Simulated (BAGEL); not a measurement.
# UHF/STO-3G (density fitting with qzvpp-jkfit) run of CHBrF (SMILES F[CH]Br)

Aim: the electronic atomisation energy of CHBrF at UHF/STO-3G (density fitting with qzvpp-jkfit), from 5 runs. 

The calculation is run with BAGEL 1.2.2.

9 further runs of the same task are left out: 9 set aside as unsound or not needed.

## (1) The structure to begin with

The species is CHBrF (4 atoms), meant as a doublet with charge 0. SMILES: `F[CH]Br`. Geometry: relaxed at PBE0-D4/def2-TZVP.

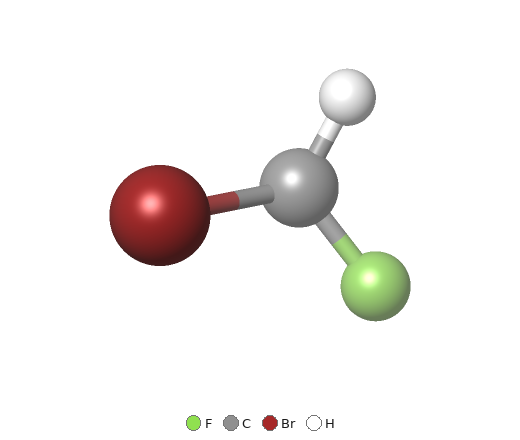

Viewed from a chosen angle; fluorine green, carbon grey, bromine red, hydrogen white.

## (2) A single-point energy at UHF/STO-3G (density fitting with qzvpp-jkfit)

hf.json reads:

```json
{ "bagel": [

{
  "title": "molecule",
  "basis": "sto-3g",
  "df_basis": "qzvpp-jkfit",
  "angstrom": true,
  "geometry": [
    { "atom": "F", "xyz": [      -0.273300,      -1.047600,       0.789100 ] },
    { "atom": "C", "xyz": [       0.224500,      -0.188500,      -0.084400 ] },
    { "atom": "Br", "xyz": [      -1.030200,       0.869300,      -0.965500 ] },
    { "atom": "H", "xyz": [       1.134400,       0.306500,       0.240500 ] }
  ]
},

{
  "title": "uhf",
  "nopen": 1
},

{
  "title": "print",
  "file": "orbitals.molden",
  "orbitals": true
}

]}
```

On the command line:

```console
$ BAGEL_NUM_THREADS=1 BAGEL hf.json > hf.out
```

Output:

```text
* using 1 threads per process

  ===============================================================
  ===============================================================

  *** Geometry ***

  { "atom" : "F", "xyz" : [     -0.516462,     -1.979677,      1.491183 ] },
  { "atom" : "C", "xyz" : [      0.424244,     -0.356213,     -0.159493 ] },
  { "atom" : "Br", "xyz" : [     -1.946796,      1.642739,     -1.824531 ] },
  { "atom" : "H", "xyz" : [      2.143705,      0.579201,      0.454479 ] },

  Number of auxiliary basis functions:      436

  Since a DF basis is specified, we compute 2- and 3-index integrals:
    o Being stored without compression. Storage requirement is 0.003 GB

  Number of basis functions:       29
  Number of electrons      :       51

    * METHOD: MOLECULE                             0.13

  *** Open-shell HF ***

  === Nuclear Repulsion ===
   155.4147239729

      * DIIS with orbital gradients will be used.

  === UHF iteration (sto-3g) ===
      0      -2680.55696480          0.03024990           0.04
      1      -2680.62513605          0.00890419           0.03
      2      -2680.63331876          0.00334210           0.03
[... 11 lines of this table left out ...]
     14      -2680.63583589          0.00000001           0.04
    * SCF iteration converged.

    * S^2 (UHF) is 0.7600

    * Permanent dipole moment:
           (   -0.418837,    -0.025716,    -0.132778) a.u.

    * METHOD: UHF                                  0.63

    * METHOD: PRINT                                0.00

  ===============================================================
```

Wall time 0.91 s (1 thread of Arm Neoverse V1, shared host).

## (3) The Br atom, same level

input.json reads:

```json
{ "bagel": [

{
  "title": "molecule",
  "basis": "sto-3g",
  "df_basis": "qzvpp-jkfit",
  "angstrom": true,
  "geometry": [
    { "atom": "Br", "xyz": [    0.000000,    0.000000,    0.000000 ] }
  ]
},
{ "title": "uhf", "nopen": 1 },
{ "title": "print", "file": "orbitals.molden", "orbitals": true }

]}
```

Run the same way, it converges to -2544.63677 Eh (log not shown).

## (4) The C atom, same level

calc.json reads:

```json
{ "bagel": [

{
  "title": "molecule",
  "basis": "sto-3g",
  "df_basis": "qzvpp-jkfit",
  "angstrom": true,
  "geometry": [
    { "atom": "C", "xyz": [    0.000000,    0.000000,    0.000000 ] }
  ]
},
{ "title": "uhf", "nopen": 2 },
{ "title": "print", "file": "orbitals.molden", "orbitals": true }

]}
```

On the command line:

```console
$ BAGEL_NUM_THREADS=1 BAGEL calc.json > calc.out
```

Output:

```text
* using 1 threads per process

  ===============================================================
  ===============================================================

  *** Geometry ***

  { "atom" : "C", "xyz" : [      0.000000,      0.000000,      0.000000 ] },

  Number of auxiliary basis functions:       75

  Since a DF basis is specified, we compute 2- and 3-index integrals:
    o Being stored without compression. Storage requirement is 0.000 GB

  Number of basis functions:        5
  Number of electrons      :        6

    * METHOD: MOLECULE                             0.01

  *** Open-shell HF ***

  === Nuclear Repulsion ===
     0.0000000000

      * DIIS with orbital gradients will be used.

  === UHF iteration (sto-3g) ===
      0        -37.19852448          0.00000000           0.00
    * SCF iteration converged.

    * S^2 (UHF) is 2.0000

    * Permanent dipole moment:
           (   -0.000000,    -0.000000,    -0.000000) a.u.

    * METHOD: UHF                                  0.02

    * METHOD: PRINT                                0.00

  ===============================================================
```

Run time: 0.16 s. Hardware: 1 thread of Arm Neoverse V1, shared host.

## (5) The F atom

hf.json reads:

```json
{ "bagel" : [

{
  "title" : "molecule",
  "basis" : "sto-3g",
  "df_basis" : "qzvpp-jkfit",
  "angstrom" : true,
  "geometry" : [
    { "atom" : "F", "xyz" : [       0.000000,       0.000000,       0.000000 ] }
  ]
},

{
  "title" : "uhf",
  "nopen" : 1
},

{
  "title" : "print",
  "file" : "orbitals.molden",
  "orbitals" : true
}

]}
```

Run the same way, it converges to -97.98659 Eh (log not shown).

## (6) The H atom

job.json reads:

```json
{ "bagel": [

{
  "title": "molecule",
  "basis": "sto-3g",
  "df_basis": "qzvpp-jkfit",
  "angstrom": "true",
  "geometry": [
    { "atom": "H", "xyz": [       0.000000,       0.000000,       0.000000 ] }
  ]
},

{
  "title": "uhf",
  "nopen": 1
},

{
  "title": "print",
  "file": "orbitals.molden",
  "orbitals": "true"
}

]}
```

On the command line:

```console
$ BAGEL_NUM_THREADS=1 BAGEL job.json > job.out
```

Output:

```text
* using 1 threads per process

  ===============================================================
  ===============================================================

  *** Geometry ***

  { "atom" : "H", "xyz" : [      0.000000,      0.000000,      0.000000 ] },

  Number of auxiliary basis functions:       18

  Since a DF basis is specified, we compute 2- and 3-index integrals:
    o Being stored without compression. Storage requirement is 0.000 GB

  Number of basis functions:        1
  Number of electrons      :        1

    * METHOD: MOLECULE                             0.01

  *** Open-shell HF ***

  === Nuclear Repulsion ===
     0.0000000000

      * DIIS with orbital gradients will be used.

  === UHF iteration (sto-3g) ===
      0         -0.46658185          0.00000000           0.00
    * SCF iteration converged.

    * S^2 (UHF) is 0.7500

    * Permanent dipole moment:
           (    0.000000,     0.000000,     0.000000) a.u.

    * METHOD: UHF                                  0.01

    * METHOD: PRINT                                0.00

  ===============================================================
```

Wall time 0.16 s (1 thread of Arm Neoverse V1, shared host).

## (7) Results

At UHF/STO-3G (density fitting with qzvpp-jkfit):

| quantity | value |
| --- | --- |
| molecule: total energy | -2680.63584 Eh |
| molecule: dipole moment | 1.12 D |
| molecule: ⟨S²⟩ | 0.760 |
| Br atom: total energy | -2544.63677 Eh |
| Br atom: dipole moment | 0.00 D |
| Br atom: ⟨S²⟩ | 0.750 |
| C atom: total energy | -37.19852 Eh |
| C atom: dipole moment | 0.00 D |
| C atom: ⟨S²⟩ | 2.000 |
| F atom: total energy | -97.98659 Eh |
| F atom: dipole moment | 0.00 D |
| F atom: ⟨S²⟩ | 0.750 |
| H atom: total energy | -0.46658 Eh |
| H atom: dipole moment | 0.00 D |
| H atom: ⟨S²⟩ | 0.750 |
| electronic atomisation energy | 9.452 eV |

What this shows: Taking the molecule apart into free atoms costs 9.45 eV (912 kJ/mol), before zero-point energy and without spin-orbit coupling. Hartree–Fock lacks the correlation of the bonding pairs, which as a rule makes this value much too low; in minimal bases other errors can mask that. In a minimal basis such a difference can be off by several eV, whatever the method.
